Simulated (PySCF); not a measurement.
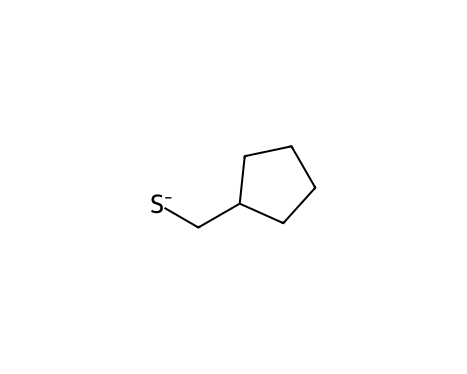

2D structure. The species has charge −1 and is a spin singlet.

**Give its SMILES.**

[S-]CC1CCCC1

**Give the formula, hydrogens included.**

C6H11S, charge -1.

More results for the same structure follow; atom numbers are the same in all pictures, views and colours differ. Computed geometry: PBE0-D3(BJ)/def2-SVP optimisation. No frequency run is at hand to confirm it as a minimum.

**Geometry**

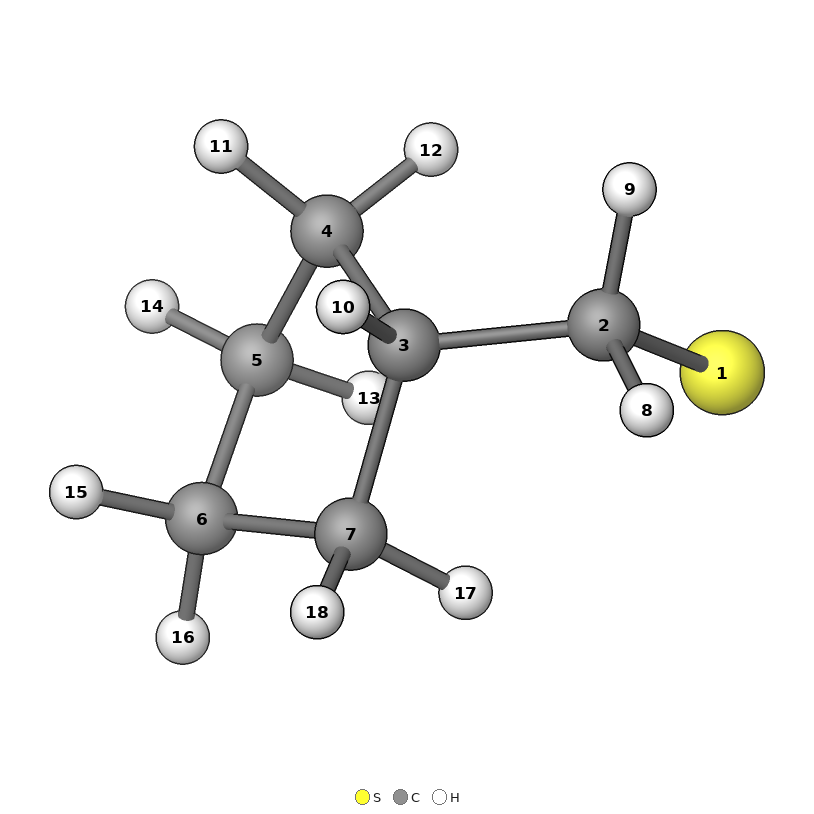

The atoms are numbered. No frequency run is at hand to confirm it as a minimum.

Give these bond angles: C2–C3–C7, C3–C2–H9, C3–C4–C5, C3–C7–C6, C3–C7–H18, C4–C5–C6, C4–C5–H13, C5–C4–H12, C5–C6–H15, C6–C5–H13, C7–C3–H10, C7–C6–H16.

```json
{"angle": "C2–C3–C7", "degrees": "112.0"}
{"angle": "C3–C2–H9", "degrees": "107.2"}
{"angle": "C3–C4–C5", "degrees": "105.6"}
{"angle": "C3–C7–C6", "degrees": "105.8"}
{"angle": "C3–C7–H18", "degrees": "112.9"}
{"angle": "C4–C5–C6", "degrees": "104.1"}
{"angle": "C4–C5–H13", "degrees": "106.8"}
{"angle": "C5–C4–H12", "degrees": "110.5"}
{"angle": "C5–C6–H15", "degrees": "110.3"}
{"angle": "C6–C5–H13", "degrees": "108.5"}
{"angle": "C7–C3–H10", "degrees": "109.3"}
{"angle": "C7–C6–H16", "degrees": "113.3"}
```

**Quadrupole coupling**

No frequency run is at hand to confirm it as a minimum. Electric field gradients from the ground-state density, PBE0/pcSseg-1 in chloroform (IEF-PCM) (PySCF 2.14.0), non-relativistic apart from any core potentials.

Give the largest field-gradient component, the quadrupole coupling constant and the asymmetry for 33S at S1 (Q = −67.81 mb).

```
atom  V_zz (a.u.)  e²qQ/h (MHz)     η
  S1        2.685         −42.8  0.04
```

**NMR shielding**

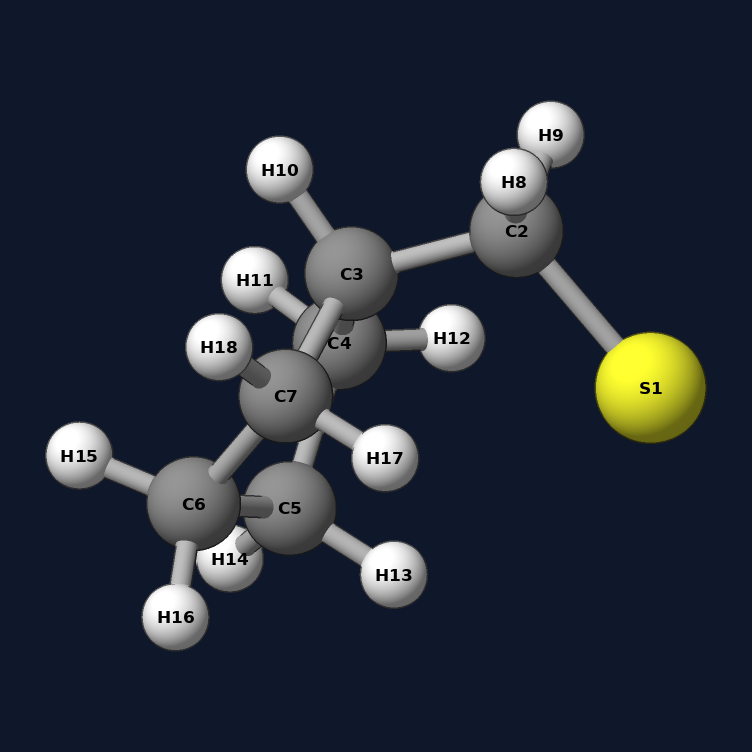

No frequency run is at hand to confirm it as a minimum. Properties computed with GIAO PBE0/pcSseg-1 NMR shielding, non-relativistic, IEF-PCM chloroform (PySCF 2.14.0). Principal shieldings σ11 ≤ σ22 ≤ σ33, span Ω = σ33 − σ11, skew κ = 3(σiso − σ22)/Ω.

Give the shielding tensors of the C atoms.

| atom | σ11 | σ22 | σ33 | σiso | Ω | κ |
| --- | --- | --- | --- | --- | --- | --- |
| C2 | 126.9 | 152.9 | 156.6 | 145.4 | 29.7 | −0.75 |
| C3 | 123.7 | 149.2 | 152.8 | 141.9 | 29.1 | −0.75 |
| C4 | 124.9 | 162.6 | 170.4 | 152.6 | 45.5 | −0.65 |
| C5 | 130.5 | 158.4 | 168.8 | 152.6 | 38.3 | −0.46 |
| C6 | 127.7 | 162.3 | 165.3 | 151.7 | 37.6 | −0.84 |
| C7 | 122.7 | 168.2 | 172.5 | 154.4 | 49.8 | −0.83 |

Shieldings and span in ppm.

**Electronic properties**

No frequency run is at hand to confirm it as a minimum. Level of theory: B3LYP/def2-SVPD in chloroform (IEF-PCM) (PySCF 2.14.0).

What does the calculation give?

- HOMO energy (Kohn–Sham orbital): −3.71 eV
- mean static polarisability: 141.4 bohr³

**Charges**

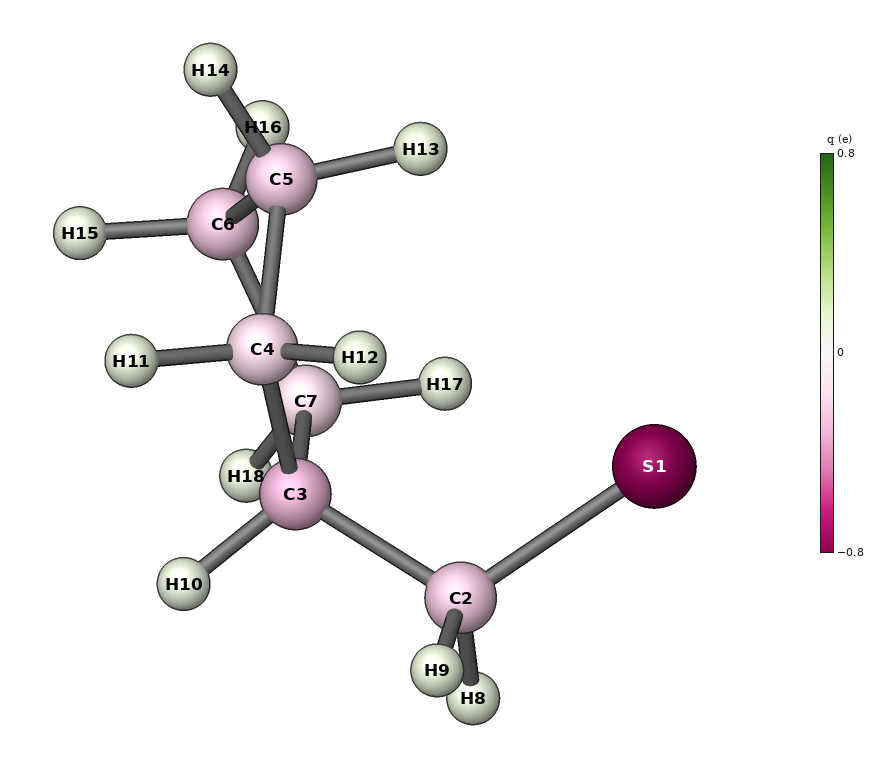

Atoms are coloured by their Mulliken charges. No frequency run is at hand to confirm it as a minimum. Properties computed with PBE0/pcSseg-1 in chloroform (IEF-PCM) (PySCF 2.14.0).

Give the Mulliken charges atom by atom.

```
atom  value (e)
  S1      −0.79
  C2      −0.23
  C3      −0.31
  C4      −0.16
  C5      −0.23
  C6      −0.24
  C7      −0.16
  H8       0.10
  H9       0.11
 H10       0.09
 H11       0.10
 H12       0.11
 H13       0.11
 H14       0.10
 H15       0.10
 H16       0.11
 H17       0.10
 H18       0.10
```

Mulliken values depend strongly on the basis set and can even reverse the polarity of a bond.

Wall time of the runs with 18 atoms in the input: PBE0/pcSseg-1 NMR shielding, 44 s; TDDFT B3LYP/def2-SVPD, 63 s; PBE0-D3(BJ)/def2-SVP geometry optimisation, 3.7 min. They ran on one thread of Arm Neoverse N1. This isn't a like-for-like benchmark. The hosts were shared, so the times are rough.
